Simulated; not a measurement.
Geometry relaxation, with input and output: AlPH₆

AlPH₆, computed with RKS PBE-D4/def2-SVP.

The input holds or restrains some coordinates. It belongs to a series of runs on one base structure; here: pulled along the bonds that form and break, towards end A. Figures and captions count atoms from 1; the log counts them from 0 in places.

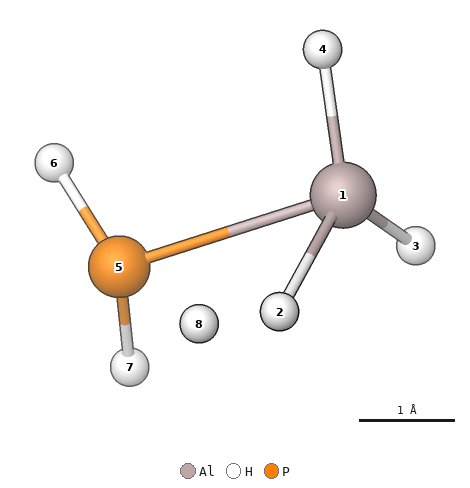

Fig. 1: The structure as given in the input (ball-and-stick view, seen at an oblique angle; atoms are numbered from 1 in the order of the input). Sticks mark near contacts.

Input file
```yaml
crystal:
  periodic: [false, false, false]
  atoms:
    - { symbol: Al, position_ang: [0.0, 0.0, 0.0] }
    - { symbol: H, position_ang: [0.0, 0.0, 1.91] }
    - { symbol: H, position_ang: [1.351, 0.0, -0.78] }
    - { symbol: H, position_ang: [-1.351, 0.0, -0.78] }
    - { symbol: P, position_ang: [0.1078, -2.446, 0.8135] }
    - { symbol: H, position_ang: [-0.6605, -3.268, -0.0528] }
    - { symbol: H, position_ang: [1.4574, -2.8876, 0.8103] }
    - { symbol: H, position_ang: [0.043, -0.9763, 1.965] }
basis:
  gaussian: { orbitals: def2-SVP }
hamiltonian:
  xc: pbe
  dispersion: d4
relax:
  f_tol: 0.15
  max_steps: 25
  restrain:
    - { distance: [0, 4], at: 3.48, k: 30.0 }
    - { distance: [7, 1], at: 1.86, k: 30.0 }
    - { distance: [0, 1], at: 1.56, k: 30.0 }
    - { distance: [7, 4], at: 1.42, k: 30.0 }
output:
  orbitals: {}
```

Launch command:
```bash
dft run input.yaml --threads 1 --pin off --max-ram 2048MiB --backend cpu --events-out ev --progress --plain --runs-dir out
```

The program's output
```
The last accepted step is kept in [file] (removed where the run ends without a failure and the disk answers)
Engine: dft, aarch64-unknown-linux-gnu
Functional definition: PBE
  parameter kappa = 0.804
  parameter beta = 0.06672455060314922
  exchange = pbe_x(kappa = kappa, mu = beta*pi^2/3)
  correlation = pbe_c(beta = beta)
748 factors; their error is unknown
mean field evaluation 1: about -15965.4050 eV, gradient 1.9e1 eV
mean field evaluation 2: about -15964.5284 eV, gradient 2.4e1 eV
mean field evaluation 4: about -15966.9839 eV, gradient 1.8e0 eV
mean field evaluation 8: about -15966.9990 eV, gradient 7.6e-2 eV
mean field evaluation 16: about -15966.9743 eV, gradient 5.7e-5 eV
mean field -15966.97434809 eV, -586.7754844884 hartree, gradient 5.7e-5 eV, S^2 0.000000; 0 other end points of the search recorded, 0 dependent functions left out
the calculation of the forces begins
reference -15966.97438524 eV, -586.7754858535 hartree; 17, 17 occupied and 49, 49 virtual orbitals, 748 factors
relax step   1: F+E_penalty+E_count = -15967.11387103 eV  Δ(F+E_penalty+E_count) = +0.000e0 eV  max|allowed force component| = 2.324e0 eV/Å  E_restraint = 28.64905256 eV  max|allowed force component, restraints' pulls added| = 3.660e1 eV/Å  Δτ_max = 0.0000 Å  (25 SCF iters, accepted)
  distance Al 0 - P 4 = 2.5800 Å
  distance H 7 - H 1 = 0.9788 Å
  distance Al 0 - H 1 = 1.9100 Å
  distance H 7 - P 4 = 1.8682 Å
these checks for a lower state are left out or cut short: starts, cluster_reference, orbital_swaps, neighbouring_geometries, increment
748 factors; their error is unknown
mean field -15966.70728687 eV, -586.7656701695 hartree, gradient 9.7e-6 eV, S^2 0.000000; 0 other end points of the search recorded, 0 dependent functions left out
the calculation of the forces begins
reference -15966.70732435 eV, -586.7656715467 hartree; 17, 17 occupied and 49, 49 virtual orbitals, 748 factors
relax step   2: F+E_penalty+E_count = -15966.83987929 eV  Δ(F+E_penalty+E_count) = +2.740e-1 eV  max|allowed force component| = 1.838e0 eV/Å  E_restraint = 13.03262309 eV  max|allowed force component, restraints' pulls added| = 2.391e1 eV/Å  Δτ_max = 0.1950 Å  (32 SCF iters, accepted)
  distance Al 0 - P 4 = 2.8349 Å
  distance H 7 - H 1 = 1.3051 Å
  distance Al 0 - H 1 = 1.8146 Å
  distance H 7 - P 4 = 1.7028 Å
these checks for a lower state are left out or cut short: starts, cluster_reference, orbital_swaps, neighbouring_geometries, increment
748 factors; their error is unknown
mean field evaluation 32: about -15966.9261 eV, gradient 2.6e-5 eV
mean field -15966.92606327 eV, -586.7737100541 hartree, gradient 2.6e-5 eV, S^2 0.000000; 0 other end points of the search recorded, 0 dependent functions left out
the calculation of the forces begins
reference -15966.92610090 eV, -586.7737114367 hartree; 17, 17 occupied and 49, 49 virtual orbitals, 748 factors
relax step   3: F+E_penalty+E_count = -15967.05279109 eV  Δ(F+E_penalty+E_count) = -2.129e-1 eV  max|allowed force component| = 1.632e0 eV/Å  E_restraint = 3.57179372 eV  max|allowed force component, restraints' pulls added| = 1.105e1 eV/Å  Δτ_max = 0.1949 Å  (29 SCF iters, accepted)
  distance Al 0 - P 4 = 3.0964 Å
  distance H 7 - H 1 = 1.6240 Å
  distance Al 0 - H 1 = 1.6984 Å
  distance H 7 - P 4 = 1.5472 Å
these checks for a lower state are left out or cut short: starts, cluster_reference, orbital_swaps, neighbouring_geometries, increment
748 factors; their error is unknown
mean field -15967.44752325 eV, -586.7928733547 hartree, gradient 1.7e-5 eV, S^2 0.000000; 0 other end points of the search recorded, 0 dependent functions left out
the calculation of the forces begins
reference -15967.44756089 eV, -586.7928747380 hartree; 17, 17 occupied and 49, 49 virtual orbitals, 748 factors
relax step   4: F+E_penalty+E_count = -15967.56907441 eV  Δ(F+E_penalty+E_count) = -5.163e-1 eV  max|allowed force component| = 1.542e0 eV/Å  E_restraint = 0.27880183 eV  max|allowed force component, restraints' pulls added| = 3.723e0 eV/Å  Δτ_max = 0.1946 Å  (28 SCF iters, accepted)
  distance Al 0 - P 4 = 3.3611 Å
  distance H 7 - H 1 = 1.8326 Å
  distance Al 0 - H 1 = 1.6015 Å
  distance H 7 - P 4 = 1.4644 Å
these checks for a lower state are left out or cut short: starts, cluster_reference, orbital_swaps, neighbouring_geometries, increment
748 factors; their error is unknown
mean field -15968.12697115 eV, -586.8178426044 hartree, gradient 5.9e-6 eV, S^2 0.000000; 0 other end points of the search recorded, 0 dependent functions left out
the calculation of the forces begins
reference -15968.12700858 eV, -586.8178439800 hartree; 17, 17 occupied and 49, 49 virtual orbitals, 748 factors
relax step   5: F+E_penalty+E_count = -15968.24676815 eV  Δ(F+E_penalty+E_count) = -6.777e-1 eV  max|allowed force component| = 9.795e-1 eV/Å  E_restraint = 0.05364013 eV  max|allowed force component, restraints' pulls added| = 1.223e0 eV/Å  Δτ_max = 0.1947 Å  (25 SCF iters, accepted)
  distance Al 0 - P 4 = 3.4734 Å
  distance H 7 - H 1 = 1.8801 Å
  distance Al 0 - H 1 = 1.5793 Å
  distance H 7 - P 4 = 1.4725 Å
these checks for a lower state are left out or cut short: starts, cluster_reference, orbital_swaps, neighbouring_geometries, increment
748 factors; their error is unknown
mean field -15968.34958384 eV, -586.8260234701 hartree, gradient 2.7e-5 eV, S^2 0.000000; 0 other end points of the search recorded, 0 dependent functions left out
the calculation of the forces begins
reference -15968.34962169 eV, -586.8260248610 hartree; 17, 17 occupied and 49, 49 virtual orbitals, 748 factors
relax step   6: F+E_penalty+E_count = -15968.46834979 eV  Δ(F+E_penalty+E_count) = -2.216e-1 eV  max|allowed force component| = 4.631e-1 eV/Å  E_restraint = 0.01308598 eV  max|allowed force component, restraints' pulls added| = 2.358e-1 eV/Å  Δτ_max = 0.1999 Å  (23 SCF iters, accepted)
  distance Al 0 - P 4 = 3.4677 Å
  distance H 7 - H 1 = 1.8738 Å
  distance Al 0 - H 1 = 1.5730 Å
  distance H 7 - P 4 = 1.4390 Å
these checks for a lower state are left out or cut short: starts, cluster_reference, orbital_swaps, neighbouring_geometries, increment
748 factors; their error is unknown
mean field -15968.35257270 eV, -586.8261333085 hartree, gradient 2.4e-5 eV, S^2 0.000000; 0 other end points of the search recorded, 0 dependent functions left out
the calculation of the forces begins
reference -15968.35261059 eV, -586.8261347011 hartree; 17, 17 occupied and 49, 49 virtual orbitals, 748 factors
relax step   7: F+E_penalty+E_count = -15968.47189956 eV  Δ(F+E_penalty+E_count) = -3.550e-3 eV  max|allowed force component| = 3.817e-1 eV/Å  E_restraint = 0.01087247 eV  max|allowed force component, restraints' pulls added| = 2.307e-2 eV/Å  Δτ_max = 0.0667 Å  (23 SCF iters, accepted)
  distance Al 0 - P 4 = 3.4723 Å
  distance H 7 - H 1 = 1.8718 Å
  distance Al 0 - H 1 = 1.5731 Å
  distance H 7 - P 4 = 1.4388 Å
748 factors; their error is unknown
mean field evaluation 64: about -15968.3526 eV, gradient 2.3e-5 eV
```

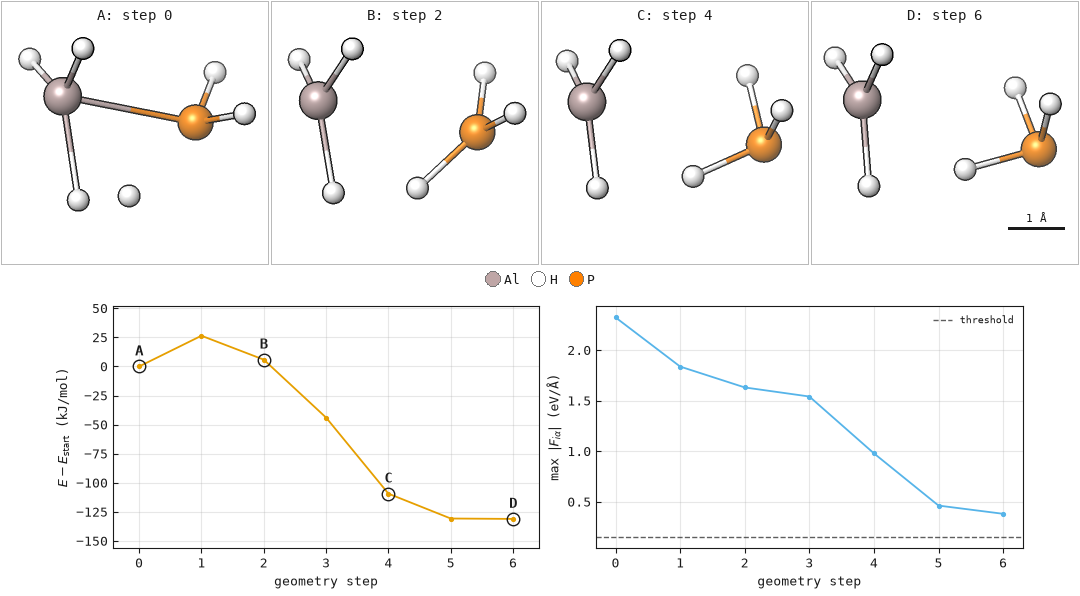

Fig. 2: Frames of the restrained relaxation (ball-and-stick view, seen at a tilt) above the curves, on which the letters mark them (the first geometry is step 0 here and step 1 in the log).

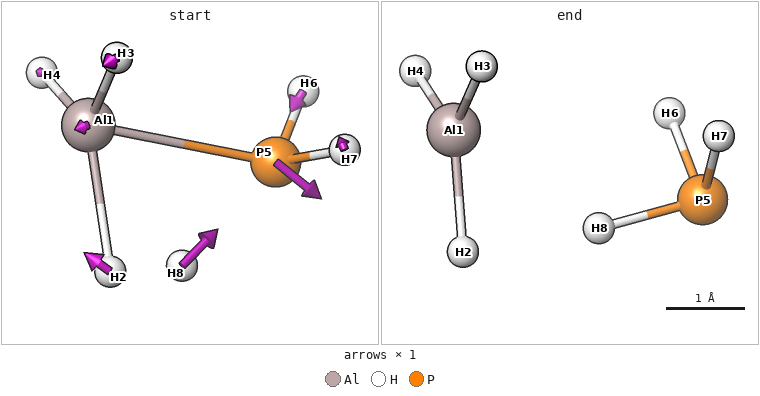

Fig. 3: Before (left) and after (right) the restrained relaxation, at one scale (ball-and-stick view, seen at a tilt). The pink arrows give the displacements, at true length. Over 6 geometry steps the energy falls by 131.0 kJ/mol. Largest force component: 2.3 eV/Å at the start, 0.38 eV/Å at the end. The atom that moves furthest after the best rigid fit is P5 (0.78 Å). Largest moves by element: P 0.78 Å, H 0.72 Å, Al 0.22 Å. Among the contacts that change: Al1–P5 2.580 → 3.472 Å, P5–H8 1.868 → 1.439 Å, Al1–H2 1.910 → 1.573 Å, Al1–H3 1.560 → 1.600 Å. New bonds form: P5–H8 (1.87 → 1.44 Å). Bonds break: Al1–P5 (2.58 → 3.47 Å). Among the angles that change: H6–P5–H7 109.4° → 93.3°. (Atoms are counted from 1 in the order of the input.)

```
mean field -15968.35257270 eV, -586.8261333085 hartree, gradient 2.3e-5 eV, S^2 0.000000; 1 other end points of the search recorded, 0 dependent functions left out
the calculation of the forces begins
reference -15968.35261059 eV, -586.8261347011 hartree; 17, 17 occupied and 49, 49 virtual orbitals, 748 factors
Total energy: -15968.47193745 eV, -586.8305198824 hartree
Atom 0 at     0.007261     0.211111     0.030430 Å, force     0.031454    -0.232217    -0.315071 eV/Å
Atom 1 at    -0.071269     0.309942     1.598472 Å, force    -0.038496     0.379727     0.381707 eV/Å
Atom 2 at     1.430132     0.246610    -0.699710 Å, force     0.018431     0.006995     0.010979 eV/Å
Atom 3 at    -1.341244     0.087375    -0.821799 Å, force    -0.016183    -0.002250     0.007306 eV/Å
Atom 4 at     0.168087    -2.980834     1.387804 Å, force     0.047307    -0.367714    -0.141410 eV/Å
Atom 5 at    -0.657599    -3.030536     0.206857 Å, force     0.001721     0.009860    -0.001694 eV/Å
Atom 6 at     1.388232    -2.862620     0.629935 Å, force    -0.011517     0.010736    -0.005439 eV/Å
Atom 7 at     0.024100    -1.558947     1.554012 Å, force    -0.032716     0.194863     0.063622 eV/Å
Dipole moment:     0.028101    -0.043317    -0.031833 e Å
```

Trajectory as extended XYZ (Å, eV, eV/Å), 7 frames, from step=1 to step=7
```
8
Properties=species:S:1:pos:R:3:forces:R:3 step=1 energy=-15967.11387
Al    0.0000    0.0000    0.0000    0.4364  -2.3239   0.3350
H     0.0000    0.0000    1.9100    0.1482   0.1897  -0.0135
H     1.3510    0.0000   -0.7800    0.6525   0.8335   0.0442
H    -1.3510    0.0000   -0.7800   -0.7134   0.5357   0.2109
P     0.1078   -2.4460    0.8135   -0.2408   1.0370   0.5167
H    -0.6605   -3.2680   -0.0528    0.1497  -0.3728  -0.0200
H     1.4574   -2.8876    0.8103    0.0542  -0.2446  -0.4127
H     0.0430   -0.9763    1.9650   -0.4870   0.3454  -0.6604
8
Properties=species:S:1:pos:R:3:forces:R:3 step=2 energy=-15966.83988
Al   -0.0026    0.1431    0.0166    0.3756  -1.8379   1.0275
H    -0.0045    0.1354    1.8311    0.0786   0.1924  -0.6127
H     1.3554    0.0095   -0.7783    0.3827   0.5389   0.1106
H    -1.3566    0.0066   -0.7770   -0.4828   0.3192   0.1899
P     0.1039   -2.5424    0.9185    0.0151   1.1602   0.8442
H    -0.6579   -3.2716   -0.0511    0.0384   0.2103   0.2664
H     1.4632   -2.8927    0.8071    0.1772  -0.1317  -0.3241
H     0.0468   -1.1658    1.9191   -0.5847  -0.4514  -1.5019
8
Properties=species:S:1:pos:R:3:forces:R:3 step=3 energy=-15967.05279
Al   -0.0040    0.2908    0.0421    0.2378  -1.4779   0.6005
H    -0.0073    0.2631    1.7403    0.0092   0.6282  -0.6310
H     1.3562    0.0136   -0.7749    0.0574   0.4539   0.1887
H    -1.3590    0.0084   -0.7733   -0.1334   0.3001   0.2167
P     0.1094   -2.6448    1.0205   -0.1023  -0.1561   1.3262
H    -0.6590   -3.2608   -0.0435    0.1680   0.9765   0.3440
H     1.4698   -2.8932    0.8029    0.3029   0.0915  -0.4136
H     0.0416   -1.3548    1.8720   -0.5395  -0.8163  -1.6315
8
Properties=species:S:1:pos:R:3:forces:R:3 step=4 energy=-15967.56907
Al   -0.0046    0.3867    0.0568    0.1120  -1.4777  -0.3678
H    -0.0057    0.3457    1.6577   -0.0074   0.6591   0.1058
H     1.3520    0.0282   -0.7671   -0.0765   0.4706   0.2139
H    -1.3566    0.0185   -0.7660    0.0405   0.3959   0.2230
P     0.1124   -2.7891    1.1510   -0.1658  -1.5416   1.0915
H    -0.6520   -3.2060   -0.0342    0.4476   1.2563   0.4094
H     1.4784   -2.8811    0.7849    0.0221   0.3020  -0.4415
H     0.0238   -1.4809    1.8030   -0.3724  -0.0646  -1.2343
8
Properties=species:S:1:pos:R:3:forces:R:3 step=5 energy=-15968.24677
Al   -0.0014    0.3192    0.0558    0.0073  -0.9795  -0.3824
H    -0.0040    0.3712    1.6342   -0.0026   0.5300   0.3144
H     1.3580    0.0613   -0.7571    0.0633   0.2751   0.0810
H    -1.3625    0.0467   -0.7543   -0.0427   0.2521   0.0986
P     0.1130   -2.9254    1.2900   -0.0866  -0.6112  -0.1420
H    -0.6115   -3.0959   -0.0078    0.5403   0.7132   0.8100
H     1.4550   -2.8466    0.7509   -0.3040   0.1303  -0.0821
H     0.0011   -1.5084    1.6744   -0.1750  -0.3099  -0.6975
8
Properties=species:S:1:pos:R:3:forces:R:3 step=6 energy=-15968.46835
Al    0.0017    0.2164    0.0363    0.0373  -0.1810  -0.3523
H    -0.0536    0.3217    1.6048   -0.0313   0.3633   0.3846
H     1.4090    0.2516   -0.7229    0.0352  -0.0099   0.0285
H    -1.3533    0.1277   -0.8088   -0.0377  -0.0240   0.0253
P     0.1516   -2.9748    1.3848    0.0629  -0.4631   0.0154
H    -0.6316   -3.0712    0.1818   -0.0080   0.0749  -0.0526
H     1.4057   -2.9002    0.6821   -0.0139   0.0454  -0.0398
H     0.0181   -1.5492    1.5279   -0.0446   0.1944  -0.0091
8
Properties=species:S:1:pos:R:3:forces:R:3 step=7 energy=-15968.47190
Al    0.0073    0.2111    0.0304    0.0315  -0.2322  -0.3151
H    -0.0713    0.3099    1.5985   -0.0385   0.3797   0.3817
H     1.4301    0.2466   -0.6997    0.0184   0.0070   0.0110
H    -1.3412    0.0874   -0.8218   -0.0162  -0.0022   0.0073
P     0.1681   -2.9808    1.3878    0.0473  -0.3677  -0.1414
H    -0.6576   -3.0305    0.2069    0.0017   0.0099  -0.0017
H     1.3882   -2.8626    0.6299   -0.0115   0.0107  -0.0054
H     0.0241   -1.5589    1.5540   -0.0327   0.1949   0.0636
```

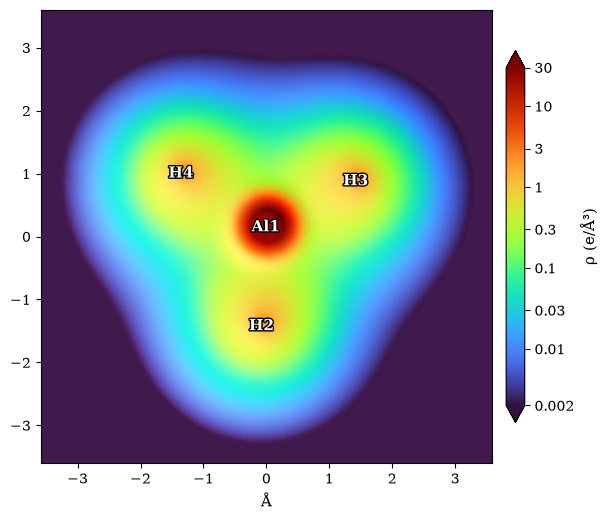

Fig. 4: Total electron density on the plane of atoms H3, Al1 and H4. The section cuts through Al and H sites. Al–H (1.57 Å): ρ at the midpoint is about 0.55 e/Å³.

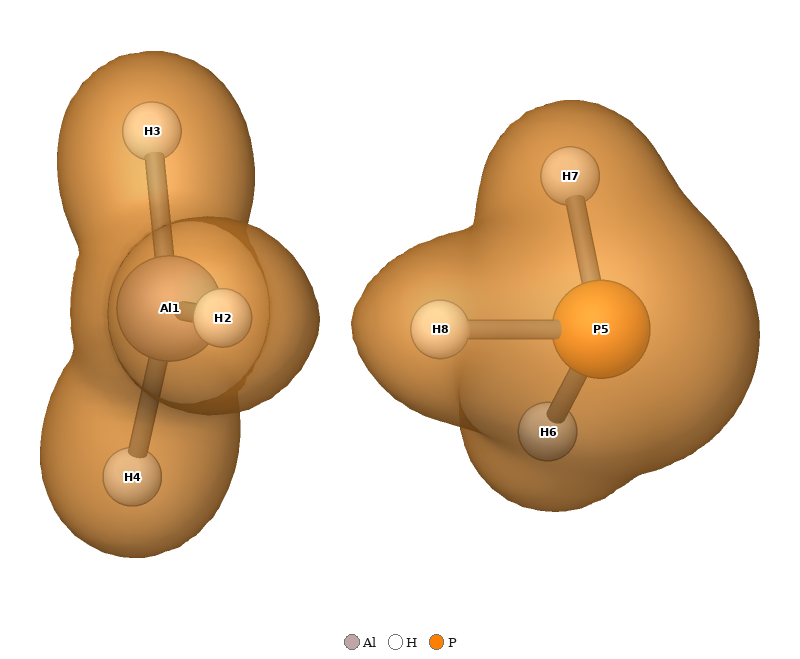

Fig. 5: Isosurface of the electron density at 0.2 e/Å³ (orange), seen at a tilt. At this value the surface falls into two separate pieces. It is pinched off along the Al···H (2.34 Å) contacts. On the grid the lowest density along these lines, outside the cores, is 0.14 e/Å³ (Al···H, 2.34 Å), 1 e/Å³ (P–H, 1.44 Å) and 0.55 e/Å³ (Al–H, 1.57 Å).

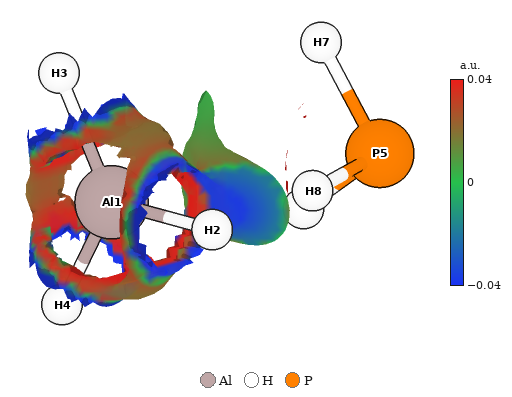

Fig. 6: Non-covalent interaction (NCI) plot: the surface where the reduced density gradient is 0.6, for densities under 0.05 a.u., coloured by sign(λ₂)ρ; seen at a tilt.

Summary

```csv
quantity,value
outcome,converged under the restraints of the input
total energy,−15968.4719 eV
mean-field energy,−15968.3526 eV
"largest force (length of the vector) at the end, held atoms and coordinates included",0.540 eV/Å
hardware,"1 thread of Arm Neoverse V1, 24 GiB of memory available, shared host"
wall time,12 s
peak memory,0.11 GiB
```
